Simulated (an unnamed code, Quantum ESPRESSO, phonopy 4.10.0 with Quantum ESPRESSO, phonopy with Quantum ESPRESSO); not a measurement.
# Rb3N (Pm-3m): zone-centre modes from displaced atoms

Is this structure of Rb3N (Pm-3m) stable at the zone centre?

Main program and level: Quantum ESPRESSO 7.5; DFT LDA, scalar-relativistic, plane waves, JTH PAW pseudopotentials (first level).

The structure was built from a prototype and need not be the compound's stable phase.

### 1. The starting structure

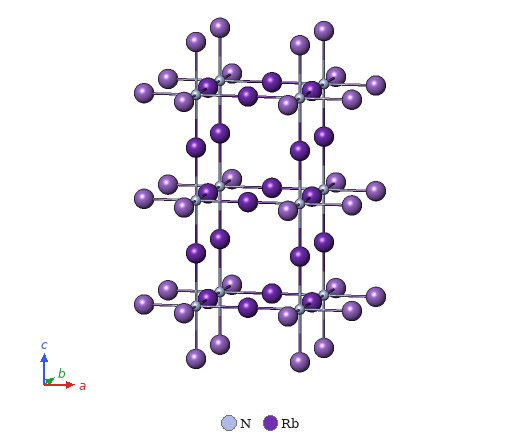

Start, viewed slightly off an axis; nitrogen light blue, rubidium purple. 1×1×2 cells are drawn. Some periodic images of atoms are drawn too.

As a file:

```cif
data_structure
_symmetry_space_group_name_H-M 'P 1'
_symmetry_Int_Tables_number 1
_cell_length_a 5.3640
_cell_length_b 5.3640
_cell_length_c 5.3640
_cell_angle_alpha 90.000
_cell_angle_beta 90.000
_cell_angle_gamma 90.000
_cell_volume 154.34
loop_
_atom_site_label
_atom_site_type_symbol
_atom_site_fract_x
_atom_site_fract_y
_atom_site_fract_z
_atom_site_occupancy
N1 N 0.00000 0.00000 0.00000 1
Rb2 Rb 0.50000 0.00000 0.00000 1
Rb3 Rb 0.00000 0.50000 0.00000 1
Rb4 Rb 0.00000 0.00000 0.50000 1
```

### 2. A probe with smearing

A cheap run with smearing and empty bands tells whether the crystal has a gap, which sets the smearing width and the k meshes later on.

This step: DFT LDA, scalar-relativistic, plane waves, PAW (unnamed code).

Contents of input.yaml:

```yaml
crystal:
  lattice:
    - [5.364, 0.0, 0.0]
    - [0.0, 5.364, 0.0]
    - [0.0, 0.0, 5.364]
  atoms:
    - { symbol: "N", position: [0.0, 0.0, 0.0] }
    - { symbol: Rb, position: [0.5, 0.0, 0.0] }
    - { symbol: Rb, position: [0.0, 0.5, 0.0] }
    - { symbol: Rb, position: [0.0, 0.0, 0.5] }
kpoints:
  mp_grid: { grid: [4, 4, 4] }
hamiltonian:
  xc: lda
scf:
  occupations: { method: gaussian, width: 0.1 }
output:
  forces: true
  stress: true
  eigenvalues: true
```

Command:

```
dft run input.yaml --threads 2 --pin off --max-ram 5120MiB --backend cpu --events-out ev --progress --plain --runs-dir out
```

Numbers of over 12 decimals in the logs are rounded to 6 here.

What it wrote:

```text
Engine: dft, aarch64-unknown-linux-gnu
Pseudopotentials: kind: paw
Pseudopotential: N, paw, valence charge 5, recommended cutoff 420 eV (normal), N.paw
Pseudopotential: Rb, paw, valence charge 9, recommended cutoff 420 eV (normal), Rb.paw
Functional definition: SPW92
  exchange = slater_x
  correlation = pw_c
Crystal: 4 atoms, lattice volume = 154.336 Å³
Basis set: ecut = 420 eV, 2969 PW (Γ)
Bands: 20, of which v1, the nominal top of the filled ones, is band 16 counted from 1 (15 counted from 0)
Symmetry: 48 space group operations
Space group: Pm-3m (ITA 221), of the structure as read, at distance tolerance 5.4e-5 Å
k-points: 10 of 64
Non-local potential: N, projectors of the file, l = 0: 2, l = 1: 2, l = 2: 1
Non-local potential: Rb, projectors of the file, l = 0: 3, l = 1: 2, l = 2: 2
PAW form: soft (Blöchl's): semilocal exchange-correlation on the pseudo side does not see the compensation charge
[...]
E_smearing   = -0.032930  (= −TS)
  E_closure    = 0.000000  (closes the sum)
  Σ components = -9883.878515   (vs F -9883.878515, Δ=0.00e0)
--- Forces (eV/Å), atoms counted from 1 ---
  atom   1  N      0.00000000    -0.00000000     0.00000000
  atom   2  Rb     0.00000000     0.00000000     0.00000000
  atom   3  Rb    -0.00000000     0.00000000    -0.00000000
  atom   4  Rb    -0.00000000     0.00000000     0.00000000
  max |Σ_I F_I| component: 2.50e-30 eV/Å
--- Stress (GPa, compression-positive) ---
        2.379846       0.000000       0.000000
        0.000000       2.379846       0.000000
        0.000000       0.000000       2.379846
  P = ⅓ Tr σ = 2.3798 GPa (23.798 kbar)
--- Band table (eV; the first three rows and the last of 10) ---
  k-point 0: bands = [... 12 lower, -6.7445, 3.0174, 4.8103, 4.8103, 4.8103, 6.2233, 6.2233, 7.4960]
  k-point 1: bands = [... 12 lower, -5.8712, 3.3917, 4.1947, 4.7171, 4.7171, 5.8710, 6.7364, 7.5801]
  k-point 2: bands = [... 12 lower, -5.3903, 3.3791, 4.6214, 4.6375, 4.6375, 4.7869, 7.5424, 7.5675]
  k-point 9: bands = [... 12 lower, -4.4892, 3.0064, 3.0064, 3.0064, 4.8468, 7.4401, 7.4401, 7.4401]
[key lines of the parts left out:]
SCF converged after 8 iterations
Free energy (F): -9883.878515 eV
Fermi energy:    4.610717 eV
```

The job ended after 1.1 s (2 threads of Arm Neoverse V1, shared host; peak memory 0.32 GiB; 2 s of CPU time).

Numbers from this step:

```
pressure          : 2.380 GPa
volume per atom   : 38.58 Å³
gap on the k-mesh : 0 eV
```

No gap opens on this mesh, so smearing is kept; the start stands at 2.4 GPa.

### 3. The level's own cell, Quantum ESPRESSO LDA

A level has its own equilibrium cell, which is sought here. Plane waves with JTH PAW potentials: the basis doesn't move with the atoms and converges with the cutoff.

This step: DFT LDA, scalar-relativistic, plane waves, JTH PAW pseudopotentials (Quantum ESPRESSO 7.5).

Contents of relax.py:

```python
import os
import numpy as np
from ase.io import read, write
from ase.calculators.espresso import Espresso, EspressoProfile
from ase.constraints import FixSymmetry
from ase.optimize import BFGS
from ase.filters import FrechetCellFilter

def calculator(label):
    return Espresso(profile=EspressoProfile(command='mpirun -n 2 pw.x -nk 2', pseudo_dir=os.path.abspath('pseudo')), directory=label,
                    pseudopotentials={'N': 'N.upf', 'Rb': 'Rb.upf'}, kpts=(8, 8, 8),
                    input_data=dict(ecutwfc=50.0, ecutrho=250.0, occupations='smearing', smearing='fd', degauss=0.00735, conv_thr=1e-10,
                                    mixing_beta=0.7, electron_maxstep=200, tprnfor=True, tstress=True))

atoms = read('POSCAR')
atoms.set_constraint(FixSymmetry(atoms, symprec=1e-3))
atoms.calc = calculator('relax')
opt = BFGS(FrechetCellFilter(atoms), trajectory='relax.traj')
if not opt.run(fmax=0.002, steps=80):
    raise RuntimeError('relaxation not converged')
print('cell', atoms.cell.cellpar().round(4), 'volume per atom', round(atoms.get_volume() / len(atoms), 4))
```

Contents of POSCAR:

```
N  Rb
 1.0000000000000000
     5.3639999999999999    0.0000000000000000    0.0000000000000000
     0.0000000000000000    5.3639999999999999    0.0000000000000000
     0.0000000000000000    0.0000000000000000    5.3639999999999999
 N   Rb 
   1   3
Direct
  0.0000000000000000  0.0000000000000000  0.0000000000000000
  0.5000000000000000  0.0000000000000000  0.0000000000000000
  0.0000000000000000  0.5000000000000000  0.0000000000000000
  0.0000000000000000  0.0000000000000000  0.5000000000000000
```

Command:

```
python relax.py
```

What it wrote:

```text
[clock times left out]
Step          Energy          fmax
BFGS:    0    -9869.111059        0.711746
BFGS:    1    -9869.132665        0.677571
BFGS:    2    -9869.363837        0.094562
BFGS:    3    -9869.370384        0.014491
BFGS:    4    -9869.370742        0.000341
cell [ 5.7078  5.7078  5.7078 90.     90.     90.    ] volume per atom 46.488
```

Hardware: 2 MPI ranks.

Relaxation path:

```
step  energy less that of the first step (eV)  volume (Å³)
   1                                   0.0000       154.34
   2                                  -0.0216       155.52
   3                                  -0.2528       180.69
   4                                  -0.2593       185.14
   5                                  -0.2597       185.95
```

```
conventional cell, symmetrised  before  after   change
                         a (Å)   5.364  5.708   +6.4 %
                         b (Å)   5.364  5.708   +6.4 %
                         c (Å)   5.364  5.708   +6.4 %
              volume (Å³/atom)   38.58  46.49  +20.5 %
```

Final coordinates:

```
CELL_PARAMETERS angstrom
5.70778 0.00000 0.00000
0.00000 5.70778 0.00000
0.00000 0.00000 5.70778
ATOMIC_POSITIONS crystal
N 0.00000 0.00000 0.00000
Rb 0.50000 0.00000 0.00000
Rb 0.00000 0.50000 0.00000
Rb 0.00000 0.00000 0.50000
```

Numbers from this step:

- volume per atom: 46.49 Å³

The free energy falls by 64.9 meV an atom, and the optimiser's largest gradient, the cell's included, ends at 3.4e-4 eV/Å.

### 4. Displaced cells, Quantum ESPRESSO LDA (own cell)

At the zone centre all cells move alike, so single atoms of the unit cell are moved, by 0.03 Å along the few directions that symmetry leaves unlike.

Contents of forces.py:

```python
import os
import numpy as np
from ase.io import read, write
from ase.calculators.espresso import Espresso, EspressoProfile
from glob import glob

def calculator(label):
    return Espresso(profile=EspressoProfile(command='mpirun -n 2 pw.x -nk 2', pseudo_dir=os.path.abspath('pseudo')), directory=label,
                    pseudopotentials={'N': 'N.upf', 'Rb': 'Rb.upf'}, kpts=(8, 8, 8),
                    input_data=dict(ecutwfc=50.0, ecutrho=250.0, occupations='smearing', smearing='fd', degauss=0.00735, conv_thr=1e-10,
                                    mixing_beta=0.7, electron_maxstep=200, tprnfor=True, tstress=False))

forces = []
for name in sorted(glob('POSCAR-*')):
    atoms = read(name, format='vasp')
    atoms.calc = calculator(name.replace('POSCAR', 'disp'))
    forces.append(atoms.get_forces())
    print(name, 'energy', round(atoms.get_potential_energy(), 6), 'eV  largest force', round(float(abs(forces[-1]).max()), 5), 'eV/A', flush=True)
np.save('forces.npy', np.array(forces))
```

Contents of POSCAR:

```
N  Rb
 1.0000000000000000
     5.7077756999999982    0.0000000000000000    0.0000000000000000
     0.0000000000000000    5.7077756999999982    0.0000000000000000
     0.0000000000000000    0.0000000000000000    5.7077756999999982
 N   Rb 
   1   3
Direct
  0.0000000000000000  0.0000000000000000  0.0000000000000000
  0.4999999999999999  0.0000000000000000  0.0000000000000000
  0.0000000000000000  0.4999999999999999  0.0000000000000000
  0.0000000000000000  0.0000000000000000  0.4999999999999999
```

Contents of displace.py:

```python
import phonopy
from phonopy.interface.calculator import read_crystal_structure, write_supercells_with_displacements

cell, info = read_crystal_structure('POSCAR', interface_mode='vasp')
ph = phonopy.Phonopy(cell, supercell_matrix=[1, 1, 1], primitive_matrix='P')
ph.generate_displacements(distance=0.03)
write_supercells_with_displacements('vasp', ph.supercell, ph.supercells_with_displacements)
ph.save('phonopy_disp.yaml')
print(len(ph.supercells_with_displacements), 'displaced supercells of', len(ph.supercell), 'atoms')
```

Command:

```
python displace.py
python forces.py
```

What it wrote:

```text
POSCAR-001 energy -9869.37002 eV  largest force 0.04893 eV/A
POSCAR-002 energy -9869.370023 eV  largest force 0.05945 eV/A
```

The largest force components lie between 0.049 and 0.059 eV/Å.

### 5. Force constants by phonopy, Quantum ESPRESSO LDA (own cell)

Forces over shifts give the constants, symmetry fills in the rest, and the drift of the forces is removed so that the acoustic modes vanish at Γ.

Contents of phonons.py:

```python
import numpy as np
import phonopy

ph = phonopy.load('phonopy_disp.yaml', produce_fc=False, is_nac=False)
f = np.load('forces.npy')
ph.forces = f - f.mean(axis=1, keepdims=True)
ph.produce_force_constants()
ph.symmetrize_force_constants()
ph.run_qpoints([[0, 0, 0]])
print('THz', np.round(ph.qpoints.frequencies[0], 3))
ph.set_irreps([0, 0, 0], degeneracy_tolerance=0.05)
ph.show_irreps()
```

Command:

```
python phonons.py
```

What it wrote:

```text
THz [-0.     0.     0.     0.786  0.786  0.786  2.09   2.09   2.09   5.77
  5.77   5.77 ]

-------------------------------
  Irreducible representations
-------------------------------
q-point: [0. 0. 0.]
Point group: m-3m
Point group at q-point: m-3m

Original rotation matrices:

     1         2         3         4         5         6
 --------  --------  --------  --------  --------  --------
  1  0  0  -1  0  0   0 -1  0   0  1  0  -1  0  0   1  0  0
  0  1  0   0 -1  0   1  0  0  -1  0  0   0 -1  0   0  1  0
  0  0  1   0  0 -1   0  0  1   0  0 -1   0  0  1   0  0 -1

     7         8         9        10        11        12
 --------  --------  --------  --------  --------  --------
  0  1  0   0 -1  0   1  0  0  -1  0  0   0 -1  0   0  1  0
 -1  0  0   1  0  0   0 -1  0   0  1  0  -1  0  0   1  0  0
  0  0  1   0  0 -1   0  0 -1   0  0  1   0  0 -1   0  0  1

    13        14        15        16        17        18
 --------  --------  --------  --------  --------  --------
 -1  0  0   1  0  0   0  1  0   0 -1  0   0  0  1   0  0 -1
  0  1  0   0 -1  0   1  0  0  -1  0  0   1  0  0  -1  0  0
  0  0 -1   0  0  1   0  0 -1   0  0  1   0  1  0   0 -1  0

    19        20        21        22        23        24
 --------  --------  --------  --------  --------  --------
  0  0  1   0  0 -1   0  0  1   0  0 -1   0  0  1   0  0 -1
  0 -1  0   0  1  0  -1  0  0   1  0  0   0  1  0   0 -1  0
  1  0  0  -1  0  0   0 -1  0   0  1  0  -1  0  0   1  0  0

    25        26        27        28        29        30
 --------  --------  --------  --------  --------  --------
  0  0 -1   0  0  1   0  0 -1   0  0  1   0  0 -1   0  0  1
  1  0  0  -1  0  0   0 -1  0   0  1  0  -1  0  0   1  0  0
  0 -1  0   0  1  0  -1  0  0   1  0  0   0  1  0   0 -1  0

    31        32        33        34        35        36
 --------  --------  --------  --------  --------  --------
  0  0 -1   0  0  1   0  1  0   0 -1  0   1  0  0  -1  0  0
[...]
37        38        39        40        41        42
 --------  --------  --------  --------  --------  --------
[...]
43        44        45        46        47        48
 --------  --------  --------  --------  --------  --------
[...]
Transformation matrix:

 1.000  0.000  0.000
 0.000  1.000  0.000
 0.000  0.000  1.000

Rotation matrices after transformation matrix:

     E         i        C4        S4       C4^2       sgh
 --------  --------  --------  --------  --------  --------
[...]
C4        S4       C4^2       sgh       C2        sgd
 --------  --------  --------  --------  --------  --------
[...]
C4^2       sgh       C2        sgd       C3        S6
 --------  --------  --------  --------  --------  --------
[...]
C2        sgd       C3        S6        C4        S4
 --------  --------  --------  --------  --------  --------
[...]
C3        S6        C2        sgd       C3        S6
 --------  --------  --------  --------  --------  --------
[...]
C4        S4        C3        S6        C4        S4
 --------  --------  --------  --------  --------  --------
[...]
0  1  0   0 -1  0   0  0  1   0  0 -1   0  0  1   0  0 -1
  1  0  0  -1  0  0   1  0  0  -1  0  0   0 -1  0   0  1  0

    C3        S6        C2        sgd       C3        S6
 --------  --------  --------  --------  --------  --------
  0 -1  0   0  1  0  -1  0  0   1  0  0   0 -1  0   0  1  0
  0  0  1   0  0 -1   0  0  1   0  0 -1   0  0 -1   0  0  1
 -1  0  0   1  0  0   0  1  0   0 -1  0   1  0  0  -1  0  0

    C2        sgd       C3        S6        C4        S4
 --------  --------  --------  --------  --------  --------
 -1  0  0   1  0  0   0  1  0   0 -1  0   1  0  0  -1  0  0
  0  0 -1   0  0  1   0  0 -1   0  0  1   0  0 -1   0  0  1
  0 -1  0   0  1  0  -1  0  0   1  0  0   0  1  0   0 -1  0

Character table:

  1 (  -0.000): T1u
    ( 3,   0.0) ( 3, 180.0) ( 1,   0.0) ( 1, 180.0) ( 1, 180.0) ( 1,   0.0)
    ( 1,   0.0) ( 1, 180.0) ( 1, 180.0) ( 1,   0.0) ( 1, 180.0) ( 1,   0.0)
    ( 1, 180.0) ( 1,   0.0) ( 1, 180.0) ( 1,   0.0) ( 0,   0.0) ( 0,   0.0)
    ( 1, 180.0) ( 1,   0.0) ( 0,   0.0) ( 0,   0.0) ( 1,   0.0) ( 1, 180.0)
    ( 0,   0.0) ( 0,   0.0) ( 1, 180.0) ( 1,   0.0) ( 0,   0.0) ( 0,   0.0)
    ( 1,   0.0) ( 1, 180.0) ( 0,   0.0) ( 0,   0.0) ( 1,   0.0) ( 1, 180.0)
    ( 0,   0.0) ( 0,   0.0) ( 1, 180.0) ( 1,   0.0) ( 0,   0.0) ( 0,   0.0)
    ( 1, 180.0) ( 1,   0.0) ( 0,   0.0) ( 0,   0.0) ( 1,   0.0) ( 1, 180.0)

  4 (   0.786): T2u
    ( 3,   0.0) ( 3, 180.0) ( 1, 180.0) ( 1,   0.0) ( 1, 180.0) ( 1,   0.0)
    ( 1, 180.0) ( 1,   0.0) ( 1, 180.0) ( 1,   0.0) ( 1,   0.0) ( 1, 180.0)
    ( 1, 180.0) ( 1,   0.0) ( 1,   0.0) ( 1, 180.0) ( 0,   0.0) ( 0,   0.0)
    ( 1,   0.0) ( 1, 180.0) ( 0,   0.0) ( 0,   0.0) ( 1, 180.0) ( 1,   0.0)
    ( 0,   0.0) ( 0,   0.0) ( 1,   0.0) ( 1, 180.0) ( 0,   0.0) ( 0,   0.0)
    ( 1, 180.0) ( 1,   0.0) ( 0,   0.0) ( 0,   0.0) ( 1, 180.0) ( 1,   0.0)
    ( 0,   0.0) ( 0,   0.0) ( 1,   0.0) ( 1, 180.0) ( 0,   0.0) ( 0,   0.0)
    ( 1,   0.0) ( 1, 180.0) ( 0,   0.0) ( 0,   0.0) ( 1, 180.0) ( 1,   0.0)

  7 (   2.090): T1u
[...]
10 (   5.770): T1u
    ( 3,   0.0) ( 3, 180.0) ( 1,   0.0) ( 1, 180.0) ( 1, 180.0) ( 1,   0.0)
    ( 1,   0.0) ( 1, 180.0) ( 1, 180.0) ( 1,   0.0) ( 1, 180.0) ( 1,   0.0)
    ( 1, 180.0) ( 1,   0.0) ( 1, 180.0) ( 1,   0.0) ( 0,   0.0) ( 0,   0.0)
    ( 1, 180.0) ( 1,   0.0) ( 0,   0.0) ( 0,   0.0) ( 1,   0.0) ( 1, 180.0)
    ( 0,   0.0) ( 0,   0.0) ( 1, 180.0) ( 1,   0.0) ( 0,   0.0) ( 0,   0.0)
    ( 1,   0.0) ( 1, 180.0) ( 0,   0.0) ( 0,   0.0) ( 1,   0.0) ( 1, 180.0)
    ( 0,   0.0) ( 0,   0.0) ( 1, 180.0) ( 1,   0.0) ( 0,   0.0) ( 0,   0.0)
    ( 1, 180.0) ( 1,   0.0) ( 0,   0.0) ( 0,   0.0) ( 1,   0.0) ( 1, 180.0)
```

Numbers from this step:

```yaml
highest_optical_zone_centre_mode_no_lo_to_term: 192.5 cm⁻¹
lowest_optical_zone_centre_mode: 26.22 cm⁻¹
```

No LO-TO term; unit eigenvectors of the mass-weighted matrix. The modes at Γ (shares of kinetic energy by element, %):

```
mode  frequency (cm⁻¹)  symmetry  N %  Rb %
   1               0.0       T1u    5    95
   2               0.0       T1u    5    95
   3               0.0       T1u    5    95
   4              26.2       T2u    0   100
   5              26.2       T2u    0   100
   6              26.2       T2u    0   100
   7              69.7       T1u   12    88
   8              69.7       T1u   12    88
   9              69.7       T1u   12    88
  10             192.5       T1u   82    18
  11             192.5       T1u   82    18
  12             192.5       T1u   82    18
```

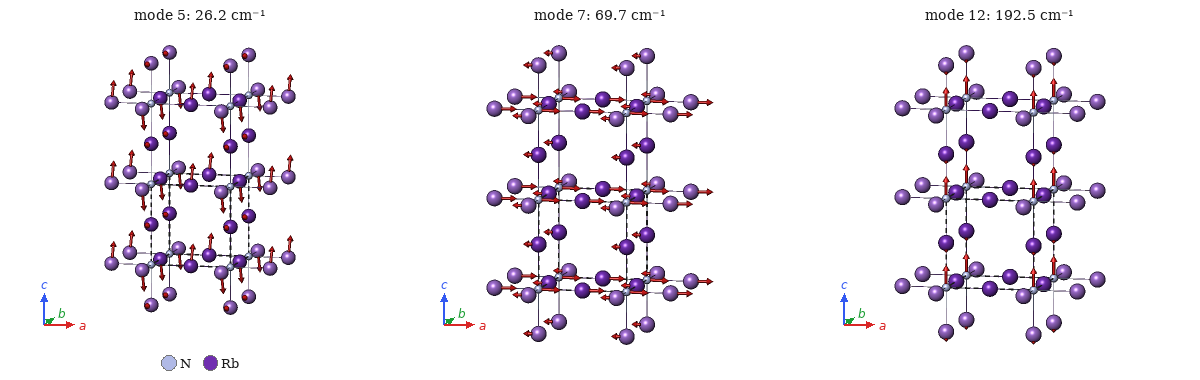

Displacement patterns of modes 5, 7 and 12 at Γ; arrows are exaggerated. 1×1×2 cells are drawn. Some periodic images of atoms are drawn too.

The lowest optical mode at Γ lies at 26 cm⁻¹.

### 6. What came out

```yaml
space_group_after_relaxation: Pm-3m
highest_optical_zone_centre_mode_no_lo_to_term_first_level: 192.5 cm⁻¹
```

With Quantum ESPRESSO LDA the optical modes of Rb3N at the zone centre run from 26 to 192 cm⁻¹, so it is stable at Γ. Run on this crystal but set aside and not shown: CP2K LDA DZVP-MOLOPT-SR-GTH (Gaussian sets with semicore s-block shells gave wrong forces in tests; it missed the first level by 0.64 % in the root mean square). These are harmonic frequencies at zero temperature: anharmonic shifts and linewidths and thermal expansion are left out. The functional closes or nearly closes the gap here, so the crystal was run with smearing as for a metal, whatever it is in nature. The structure is a hypothetical one, built on a prototype.

[Host names and launcher messages were left out of these logs when they were recorded.]

[Logs are printed without paths, hosts, clocks, repeated set-up lines and the standing remarks that a program may print on its own settings, such as how far it seeks lower states.]

[Hosts, paths, dates, database ids (printed as entryN), source tags and the programs' standing remarks are cut or masked in the printed files.]
